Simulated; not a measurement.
# LaP (slab): what the fields show

```
CELL_PARAMETERS angstrom
4.09690 0.00000 0.00000
0.00000 4.09690 0.00000
0.00000 0.00000 28.00000
ATOMIC_POSITIONS crystal
La 0.00000 0.00000 0.49999
P 0.50000 0.50000 0.50001
```

Computed with DFT PBE+D3(BJ), scalar-relativistic, plane waves, PAW.

The density is the valence pseudo-density of a PAW calculation; it isn't the true density close to the nuclei.

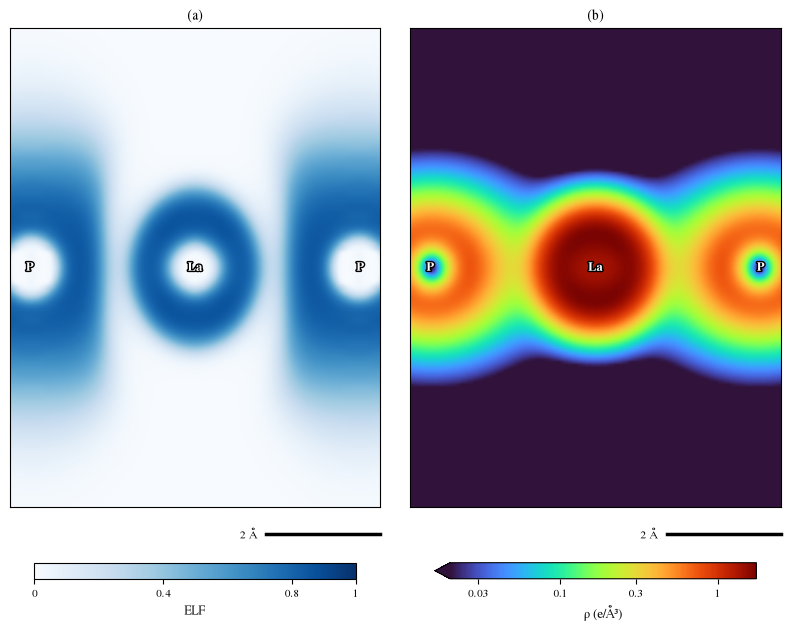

Figure 1. (a) electron localisation function; (b) valence charge density (pseudo) on the (11̄0) plane of the calculation cell, a cut from vacuum to vacuum.

**Interpret the plot.**

The plane passes through La and P nuclei.
La–P (2.90 Å): ρ is about 0.3 e/Å³ halfway; the ELF peaks at about 0.85 in the valence shell of P, 0.9 Å from its nucleus, and drops to about 0.25 between the two atoms.
The density dies away to nearly zero in the vacuum.
The features right at La lie inside the PAW spheres, where the map follows smoothed inner orbitals and isn't to be read closely.

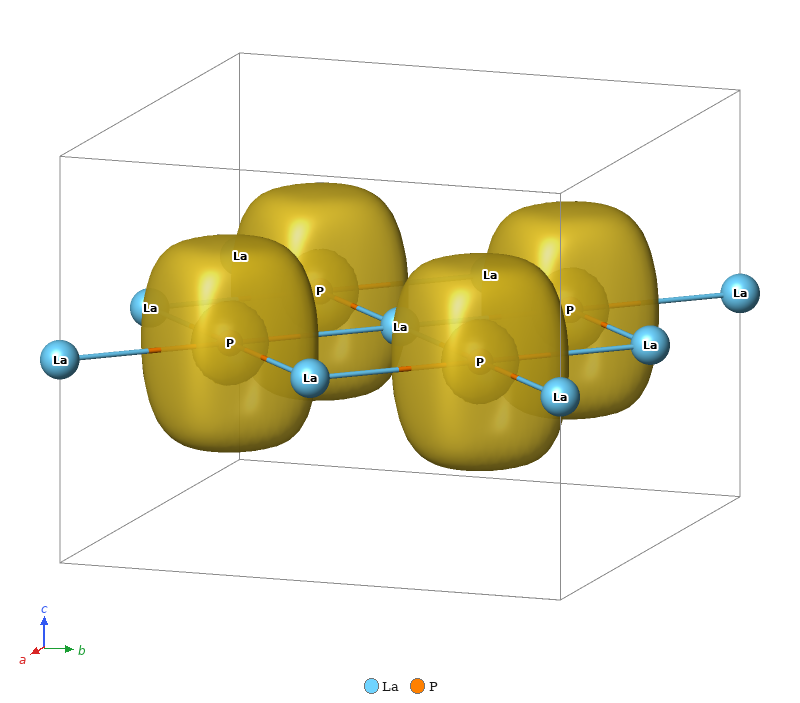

Figure 2. Isosurface of the ELF at 0.65 (yellow), seen slightly off an axis. Only the valence region is drawn (cores and ρ < 0.01 e/Å³ removed). Sticks mark near contacts.

**Identify the bonds, lone pairs and shells in this picture.**

At this value the surface marks out one region wrapped around P (its valence shell), counted in one cell of 2 atoms. Counts are for one cell; the picture repeats the cell along the surface.

Run time: the PBE+D3(BJ) single point behind this (2 atoms in its input) took 15 s on 2 threads of Arm Neoverse V2, with a peak memory of 0.61 GiB. Command: `dft run input.yaml --threads 2 --pin off --max-ram 5632MiB --backend cpu --events-out ev --progress --plain --runs-dir out`. The host was shared with other jobs. The program was a development build.
